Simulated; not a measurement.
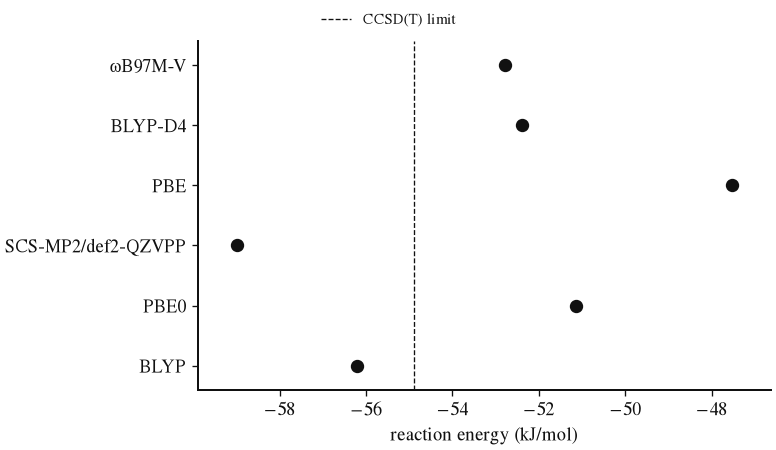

Electronic reaction energy of C₂H₉NSSi (NC(S)C[SiH3]) + AlNH₃Cl ([NH2][AlH][Cl]) → AlSiNH₅Cl ([SiH3][NH][AlH][Cl]) + C₂H₇NS (CC(N)S) (SMILES in brackets) at several levels (functionals in def2-TZVPP unless a basis is named), isolated molecules at PBE0-D4 triple-zeta geometries, minima by their frequencies, no zero-point or thermal terms. The line is frozen-core CCSD(T) at the basis limit (MP2 extrapolated from triple and quadruple zeta, plus CCSD(T) less MP2 in a smaller set). No dispersion term is added to PBE, PBE0 and BLYP. The distance of SCS-MP2/def2-QZVPP to the limit includes basis error.

Question: What range do the values span, the line included?

Answer: From −59.0 kJ/mol (SCS-MP2/def2-QZVPP) to −47.5 kJ/mol (PBE).

Question: What do zero-point energy and temperature add?

Answer: Zero-point change 2.0 kJ/mol; at 298.15 K and 1 bar the CCSD(T) limit plus thermal terms gives an enthalpy of reaction of −52.9 and a free energy of −55.2 kJ/mol (harmonic PBE0-D4 modes, ideal gas).

Note: one conformer of each flexible molecule.
